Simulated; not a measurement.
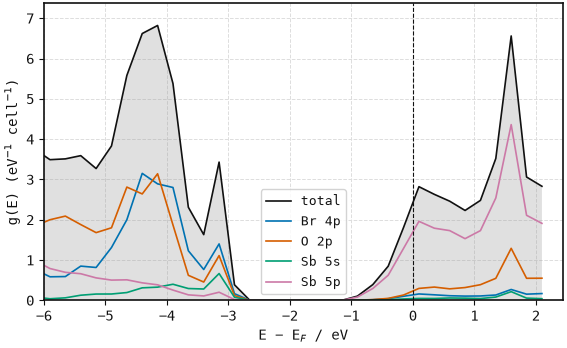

(Drawn from a calculation with the program.)

Density of states. Energies are counted from the Fermi level. The partial curves are projected on Löwdin-orthogonalised atomic shells.

This input was run:

```
crystal:
  lattice:
    - [0.0, 3.906488, 0.0]
    - [3.906488, 0.0, 0.0]
    - [1.953244, 1.953244, -6.494161]
  atoms:
    - { symbol: Sb, position: [0.15, 0.15, 0.7] }
    - { symbol: Sb, position: [0.85, 0.85, 0.3] }
    - { symbol: O, position: [0.75, 0.25, 0.5] }
    - { symbol: O, position: [0.25, 0.75, 0.5] }
    - { symbol: Br, position: [0.5, 0.5, 0.0] }
  symmetry: { tolerance: 0.0003 }
kpoints:
  mp_grid: { grid: [7, 7, 7], shift: [0, 0, 0] }
  band_path:
    path:
      - [0.0, 0.0, 0.0]
      - [0.5, 0.5, 0.5]
      - [0.5, 0.5, 0.25]
      - [0.0, 0.5, 0.0]
      - [0.0, 0.0, 0.0]
      - [0.0, 0.0, -0.5]
      - [0.0, 0.45476893, -0.27261554]
      - [0.0, 0.54523107, 0.27261554]
      - [0.0, 0.0, 0.0]
      - [0.5, 0.5, 0.5]
      - [0.45476893, 0.54523107, 0.5]
    npoints: 6
magnetization:
  spin_polarized: false
scf:
  occupations: { method: fermi_dirac, width: 0.0128 }
  lower_state_search: "off"
  max_iter: 200
hamiltonian:
  pseudopotentials: { kind: paw }
  xc: r2scan
basis:
  ecutwfc: 500
  fft_grid_basis: typed
output:
  forces: true
  stress: true
  eigenvalues: true
  bader: true
  populations: true
  elf: true
  write_potential: true
  volumetric_format: npy
  dos:
    e_range: [-12, 8]
    de: 0.05
    projected: { site_lists: { Br: [Br], O: [O], Sb: [Sb] } }
checkpoint:
  read: saved_state
```

**What is the density of states at the Fermi level?**

It is a metal. The density of states at the Fermi level isn't well fixed here: it changes fast, and within 0.3 eV it runs from 1.2 to 2.8 per eV and cell.

**Which states dominate at the Fermi level?**

By projected weight, the states within 0.3 eV of the Fermi level are Sb 5p (75 %).

The structure was built from a prototype or by substitution, so it need not be a known phase. The electron count is odd and the run has no spin polarisation, so a magnetic state may lie lower. The atoms aren't at rest in this cell (largest force 1.9 eV/Å), so the relaxed material can differ. The cell is at −6 GPa in this functional.

Timing: the run behind this (5 atoms in its input) took 58 s (wall time) on one thread (processor not recorded). The program was a development build.
